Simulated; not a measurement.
# Run report: NiSi, single-point calculation

- system: NiSi (2 atoms in the cell)
- method: DFT, PBE, PAW with the program's default frozen-core files, scalar-relativistic, no spin polarisation

Its volume is 0.78 times that of the source entry. It belongs to a series of runs on one base structure; here: volume scaled by 0.78, to set the pressure. Figures and captions count atoms from 1; the log counts them from 0 in places.

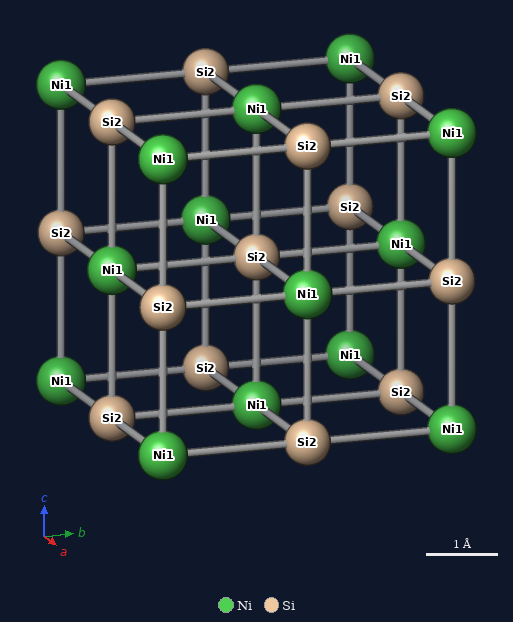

*The structure as given in the input (ball-and-stick view of the cell 4 times as large as that of the calculation, set on its symmetry axes, seen slightly off an axis; atoms are numbered from 1 in the order of the input).*

Near neighbours in the crystal (not all of them lie inside the picture): Ni has 6 Si at 2.18 Å; Si has 6 Ni at 2.18 Å.

Input:
```yaml
crystal:
  lattice:
    - [0.0, 2.1816983361, 2.1816983361]
    - [2.1816983361, 0.0, 2.1816983361]
    - [2.1816983361, 2.1816983361, 0.0]
  atoms:
    - { symbol: Ni, position: [0.0, 0.0, 0.0] }
    - { symbol: Si, position: [0.5, 0.5, 0.5] }
kpoints:
  mp_grid: { grid: [16, 16, 16] }
scf:
  occupations: { method: fermi_dirac, width: 0.08 }
hamiltonian:
  xc: pbe
  pseudopotentials: { kind: paw }
output:
  forces: true
  stress: true
  eigenvalues: true
```

Command:
```bash
dft run input.yaml --threads 1 --pin off --max-ram 3584MiB --backend cpu --events-out ev --progress --plain --runs-dir out
```

Output:
```
Engine: dft, x86_64-unknown-linux-gnu
Pseudopotentials: kind: paw
Pseudopotential: Ni, paw, valence charge 18, recommended cutoff 420 eV (normal), Ni.paw
Pseudopotential: Si, paw, valence charge 4, recommended cutoff 420 eV (normal), Si.paw
Functional definition: PBE
  parameter kappa = 0.804
  parameter beta = 0.06672455060314922
  exchange = pbe_x(kappa = kappa, mu = beta*pi^2/3)
  correlation = pbe_c(beta = beta)
Crystal: 2 atoms, lattice volume = 20.769 Å³
Basis set: ecut = 420 eV, 411 PW (Γ), exchange–correlation on 48×48×48 points (8 copies of the dense FFT grid, shifted against one another)
Bands: 15, of which v1, the nominal top of the filled ones, is band 11 counted from 1 (10 counted from 0)
Symmetry: 48 space group operations
Space group: Fm-3m (ITA 225), of the structure as read, at distance tolerance 2.7e-5 Å
k-points: 145 of 4096
Non-local potential: Ni, projectors of the file, l = 0: 3, l = 1: 2, l = 2: 3, l = 3: 1
Non-local potential: Si, projectors of the file, l = 0: 2, l = 1: 2, l = 2: 2
PAW form: soft (Blöchl's): semilocal exchange-correlation on the pseudo side does not see the compensation charge
PAW one-centre angular grid: Ni, 590 points (default); XC on 64 Gauss nodes
PAW one-centre angular grid: Si, 110 points (default); XC on 64 Gauss nodes
Initial density: superposition of atomic densities (neutral atoms: chi_scale 0, normalization atom), corrected by the library's trained network
Initial wavefunctions: pseudopotential atomic-orbital guess
Functional: x = pbe(κ = 0.804, μ = 0.2195149727645171), c = pbe(β = 0.06672455060314922)
SCF iter   1: F=—  HF=-6474.617294 eV  |F-HF|=—  |Δ(HF+E_count)|=         —  Δρ=1.55e-2  dr2=2.86e-2  ethr=1.77e-3  ⟨swp⟩=4.8  Hψ=10924  notcnv=0
preconditioner: auto → none  [metal: Δε(μ)=0.027 eV  Ē_g=10.196 eV  σ=0.080 eV  W_gap=0.08  n_scr=8 (ndim 8)  ℏωp=30.5 eV  f_vac=0.000  D(μ)=1.03/eV (n_scr^D=14)  sad-step TF]
SCF iter   2: F=—  HF=-6474.614913 eV  |F-HF|=—  |Δ(HF+E_count)|=   2.38e-3  Δρ=8.13e-3  dr2=8.77e-3  ethr=1.30e-4  ⟨swp⟩=1.8  Hψ=3547  notcnv=0  defer=6
SCF iter   3: F=—  HF=-6474.613624 eV  |F-HF|=—  |Δ(HF+E_count)|=   1.29e-3  Δρ=9.07e-4  dr2=1.17e-4  ethr=3.99e-5  ⟨swp⟩=1.1  Hψ=2193  notcnv=0  defer=6
SCF iter   4: F=—  HF=-6474.613611 eV  |F-HF|=—  |Δ(HF+E_count)|=   1.25e-5  Δρ=2.66e-4  dr2=5.75e-6  ethr=5.33e-7  ⟨swp⟩=2.4  Hψ=3427  notcnv=0  defer=6
SCF iter   5: F=—  HF=-6474.613612 eV  |F-HF|=—  |Δ(HF+E_count)|=   1.06e-6  Δρ=4.99e-5  dr2=3.23e-7  ethr=2.61e-8  ⟨swp⟩=2.3  Hψ=3293  notcnv=0  defer=6
SCF iter   6: F=-6474.613612 eV  HF=-6474.613612 eV  |F-HF|=1.16e-8  |Δ(HF+E_count)|=   2.30e-8  Δρ=9.37e-6  dr2=9.29e-9  ethr=4.55e-10  ⟨swp⟩=5.4  Hψ=9856  notcnv=0
SCF 1 converged in 6 iterations: F = -6474.613612 eV  dr2 = 9.29e-9
  greatest PAW one-centre occupation: 1.001 electrons in one spin orbital (limit 2), on the Ni atom at site 0 (counted from 0), in its partial waves of l = 1
```

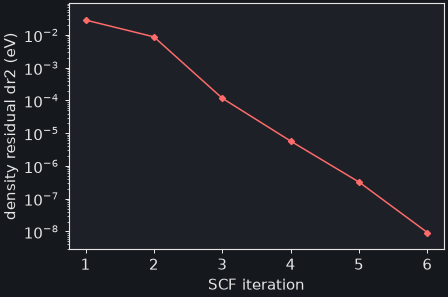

*Convergence of the self-consistent field: density residual dr2 against the SCF iteration.*

The residual falls at every step.

```
SCF converged after 6 iterations
Free energy (F): -6474.613612 eV
Harris-Foulkes:  -6474.613612 eV  (|F-HF|=1.16e-8)
Internal energy: -6474.592038 eV  (E = F + TS)
E sigma→0 (E₀):  -6474.602825 eV
Entropy (-TS):   -0.021574 eV (-10.787 meV/atom)
Fermi energy:    17.749276 eV
--- Per-component energies (eV) ---
  E_band       = -268.655394
  E_kinetic    = 337.839054
  E_local      = -4134.071553  (includes V_loc(G=0)·N_el)
  E_nonlocal   = 663.226873
  E_hartree    = 1779.112151
  E_xc         = -145.711516
  E_vxc        = -163.725405  (∫ρ·V_xc dr)
  E_paw        = -2143.873521  (= ΣΔE_a)
  E_vpaw       = -530.156927  (= ΣTr[D̂ρ^β])
  E_aug_tail   = 0.000443  (compensation charges beyond the density's cutoff)
  E_ewald      = -2831.113969
  E_smearing   = -0.021574  (= −TS)
  E_closure    = 0.000000  (closes the sum)
  Σ components = -6474.613612   (vs F -6474.613612, Δ=0.00e0)
--- Forces (eV/Å), atoms counted from 1 ---
  atom   1  Ni    -0.00000000     0.00000000     0.00000000
  atom   2  Si    -0.00000000     0.00000000     0.00000000
  max |Σ_I F_I| component: 1.94e-30 eV/Å
--- Stress (GPa, compression-positive) ---
       60.953966      -0.000000      -0.000000
        0.000000      60.953966       0.000000
        0.000000       0.000000      60.953966
  P = ⅓ Tr σ = 60.9540 GPa (609.540 kbar)
--- Band table (eV; the first three rows and the last of 145) ---
  k-point 0: bands = ["-86.4409", "-46.8680", "-46.8680", "-46.8680", "3.5222", "14.0768", "14.0768", "14.0768", "14.1897", "14.1897", "22.8938", "22.8938", "22.8938", "28.6948", "28.6948"]
  k-point 1: bands = ["-86.4408", "-46.8689", "-46.8682", "-46.8682", "3.6149", "14.0209", "14.0849", "14.0849", "14.1744", "14.1744", "22.4181", "22.9287", "22.9287", "28.0905", "28.7777"]
  k-point 2: bands = ["-86.4406", "-46.8712", "-46.8687", "-46.8687", "3.8916", "13.8481", "13.9931", "13.9931", "14.2508", "14.2508", "21.2483", "23.0264", "23.0264", "27.4411", "28.9371"]
  k-point 144: bands = ["-86.4394", "-46.8820", "-46.8820", "-46.8771", "9.6899", "11.9370", "11.9370", "13.0978", "15.5023", "16.2056", "16.2792", "16.2792", "17.5425", "28.9313", "28.9313"]
```

Results in brief:

- outcome: converged
- space group (tolerance 0.01 Å): Fm-3m (225)
- electrons treated: 22
- free energy: −6474.6136 eV
- Fermi energy: 17.749 eV
- pressure: 60.95 GPa
- largest force (length of the vector): under 0.001 eV/Å
- hardware: 1 thread of Intel Xeon (Granite Rapids), 64 GiB of memory available, shared host
- wall time: 4.7 s
- peak memory: 0.36 GiB

Remarks:

The run has no spin polarisation, so a magnetic state may lie lower. The cell is under a pressure of 61 GPa at this level, so it is not at its equilibrium volume.
